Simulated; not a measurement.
**Run report: NaF, single-point calculation**

NaF (Fm-3m, 2 atoms in the cell), computed with DFT, PBE, plane waves, PAW, no spin polarisation.

The structure was built on a prototype by a generator. The geometry comes from this level: r2SCAN. It belongs to a series of runs on one base structure; here: crystal.symmetry.detect = False.

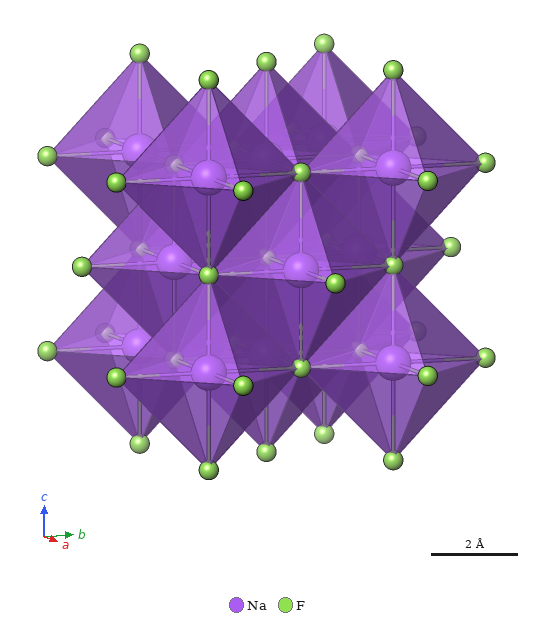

Fig. 1: The input geometry (polyhedral view of the cell 4 times as large as that of the calculation, set on its symmetry axes, seen slightly off an axis; polyhedra are completed across the faces of the cell).

## Input
```yaml
crystal:
  lattice:
    - [0.0, 2.2971680881, 2.2971680881]
    - [2.2971680881, 0.0, 2.2971680881]
    - [2.2971680881, 2.2971680881, 0.0]
  atoms:
    - { symbol: Na, position: [0.0, 0.0, 0.0] }
    - { symbol: F, position: [0.5, 0.5, 0.5] }
  symmetry: { detect: false }
kpoints:
  mp_grid: { grid: [6, 6, 6] }
hamiltonian:
  xc: pbe
scf:
  occupations: { method: fixed }
  n_extra_bands: 4
output:
  forces: true
  stress: true
  eigenvalues: true
```

Launched with:
```bash
dft run input.yaml --threads 4 --pin off --max-ram 3686MiB --backend cpu --events-out ev --progress --plain --runs-dir out
```

## What the program printed
```
scf.n_extra_bands = 4 over 8 filled bands (N_el = 16.0): the run solves 12 bands
Engine: dft, aarch64-unknown-linux-gnu
Pseudopotentials: kind: paw
Pseudopotential: Na, paw, valence charge 9, recommended cutoff 420 eV (normal), Na.paw
Pseudopotential: F, paw, valence charge 7, recommended cutoff 420 eV (normal), F.paw
Functional definition: PBE
  parameter kappa = 0.804
  parameter beta = 0.06672455060314922
  exchange = pbe_x(kappa = kappa, mu = beta*pi^2/3)
  correlation = pbe_c(beta = beta)
Crystal: 2 atoms, lattice volume = 24.244 Å³
Basis set: ecut = 420 eV, 459 PW (Γ), exchange–correlation on 48×48×48 points (8 copies of the dense FFT grid, shifted against one another)
Bands: 12, of which v1, the nominal top of the filled ones, is band 8 counted from 1 (7 counted from 0)
Symmetry: 1 space group operations
k-points: 112 of 216 (time reversal used)
Non-local potential: Na, projectors of the file, l = 0: 3, l = 1: 2, l = 2: 1
Non-local potential: F, projectors of the file, l = 0: 2, l = 1: 2, l = 2: 1
PAW form: soft (Blöchl's): semilocal exchange-correlation on the pseudo side does not see the compensation charge
PAW one-centre angular grid: Na, 110 points (default); XC on 64 Gauss nodes
PAW one-centre angular grid: F, 110 points (default); XC on 64 Gauss nodes
Initial density: superposition of atomic densities (neutral atoms: chi_scale 0, normalization atom), corrected by the library's trained network
Initial wavefunctions: pseudopotential atomic-orbital guess
Functional: x = pbe(κ = 0.804, μ = 0.2195149727645171), c = pbe(β = 0.06672455060314922)
SCF iter   1: F=—  HF=-2297.413160 eV  |F-HF|=—  |Δ(HF+E_count)|=         —  Δρ=7.11e-4  dr2=7.70e-5  ethr=1.77e-3  ⟨swp⟩=4.6  Hψ=6525  notcnv=0  defer=211
preconditioner: auto → none  [insulator: Δε(μ)=6.451 eV  Ē_g=26.630 eV  n_scr=8 (ndim 8)  ℏωp=28.2 eV  f_vac=0.108  ε∞_Penn≈2.1]
SCF iter   2: F=—  HF=-2297.412816 eV  |F-HF|=—  |Δ(HF+E_count)|=   3.44e-4  Δρ=9.85e-4  dr2=1.31e-4  ethr=4.81e-7  ⟨swp⟩=2.6  Hψ=3497  notcnv=0  defer=222
SCF iter   3: F=—  HF=-2297.412794 eV  |F-HF|=—  |Δ(HF+E_count)|=   2.28e-5  Δρ=3.36e-4  dr2=1.28e-5  ethr=4.81e-7  ⟨swp⟩=2.0  Hψ=1664  notcnv=0  defer=222
SCF iter   4: F=—  HF=-2297.412809 eV  |F-HF|=—  |Δ(HF+E_count)|=   1.54e-5  Δρ=3.94e-5  dr2=1.18e-7  ethr=8.00e-8  ⟨swp⟩=2.2  Hψ=1776  notcnv=0  defer=222
SCF iter   5: F=—  HF=-2297.412810 eV  |F-HF|=—  |Δ(HF+E_count)|=   1.19e-6  Δρ=4.04e-5  dr2=2.71e-7  ethr=7.39e-10  ⟨swp⟩=2.0  Hψ=2129  notcnv=0  defer=222
SCF iter   6: F=-2297.412810 eV  HF=-2297.412810 eV  |F-HF|=2.85e-8  |Δ(HF+E_count)|=   7.17e-8  Δρ=1.37e-5  dr2=3.18e-8  ethr=6.25e-10  ⟨swp⟩=5.9  Hψ=6400  notcnv=0
SCF 1 converged in 6 iterations: F = -2297.412810 eV  dr2 = 3.18e-8
  greatest PAW one-centre occupation: 0.999 electrons in one spin orbital (limit 2), on the Na atom at site 0 (counted from 0), in its partial waves of l = 0
```

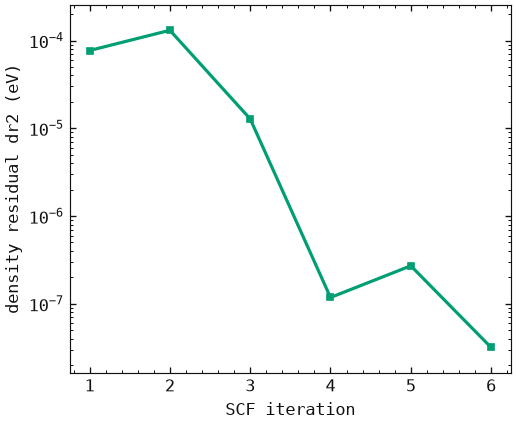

Fig. 2: Convergence of the self-consistent field: density residual dr2 against the SCF iteration. The residual comes down, with one marked jump up, by a factor of about 2.5, at step 5.

```
SCF converged after 6 iterations
Free energy (F): -2297.412810 eV
Harris-Foulkes:  -2297.412810 eV  (|F-HF|=2.85e-8)
Internal energy: -2297.412810 eV  (E = F + TS)
E sigma→0 (E₀):  -2297.412810 eV
Fermi energy:    1.216913 eV
--- Per-component energies (eV) ---
  E_band       = -229.962490
  E_kinetic    = 329.569753
  E_local      = -1676.859721  (includes V_loc(G=0)·N_el)
  E_nonlocal   = 188.786990
  E_hartree    = 594.281884
  E_xc         = -120.294112
  E_vxc        = -154.316198  (∫ρ·V_xc dr)
  E_paw        = -463.678958  (= ΣΔE_a)
  E_vpaw       = -105.703686  (= ΣTr[D̂ρ^β])
  E_aug_tail   = 0.002128  (compensation charges beyond the density's cutoff)
  E_ewald      = -1149.220775
  E_smearing   = -0.000000  (= −TS)
  E_closure    = -0.000000  (closes the sum)
  Σ components = -2297.412810   (vs F -2297.412810, Δ=0.00e0)
--- Forces (eV/Å), atoms counted from 1 ---
  atom   1  Na     0.00000016    -0.00000025    -0.00000020
  atom   2  F     -0.00000019     0.00000010    -0.00000036
  max |Σ_I F_I| component: 5.61e-7 eV/Å
--- Stress (GPa, compression-positive) ---
        3.613505       0.000000      -0.000002
        0.000000       3.613504       0.000001
       -0.000002       0.000001       3.613506
  P = ⅓ Tr σ = 3.6135 GPa (36.135 kbar)
--- Band table (eV; the first three rows and the last of 112) ---
  k-point 0: bands = ["-45.7938", "-17.9881", "-17.6537", "-17.6537", "-17.6537", "1.2169", "1.2169", "1.2169", "7.6734", "20.3897", "20.3897", "20.3897"]
  k-point 1: bands = ["-45.7901", "-18.2548", "-17.6569", "-17.6569", "-17.3530", "0.7167", "1.1477", "1.1477", "8.6142", "17.9001", "20.8096", "20.8096"]
  k-point 2: bands = ["-45.7827", "-18.5168", "-17.6634", "-17.6634", "-17.0214", "-0.0812", "1.0151", "1.0151", "10.6194", "15.3976", "21.4801", "21.4801"]
  k-point 111: bands = ["-45.7789", "-18.6113", "-17.6666", "-17.6666", "-16.8913", "-0.4212", "0.9497", "0.9497", "12.1667", "13.9169", "21.6129", "21.6129"]
```

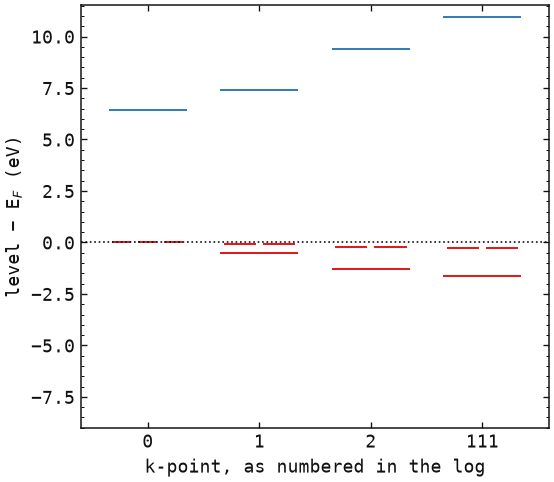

Fig. 3: Kohn–Sham levels near the Fermi level (dotted) at the few k-points that the log prints; levels within 0.02 eV of each other stand side by side. Among these points the highest filled and lowest empty levels are 6.46 eV apart, which is the gap on the mesh.

## Summary

- outcome: converged
- space group (tolerance 0.01 Å): Fm-3m (225)
- electrons treated: 16
- free energy: −2297.4128 eV
- Fermi energy: 1.217 eV
- gap on the k-point mesh: 6.46 eV
- pressure: 3.61 GPa
- largest force (length of the vector): under 0.001 eV/Å
- hardware: 4 threads of Arm Neoverse N1, 60 GiB of memory available, shared host
- wall time: 1.5 s (CPU time 5 s)
- peak memory: 0.3 GiB

## Remarks

Settings chosen away from the usual ones: crystal.symmetry.detect = False.
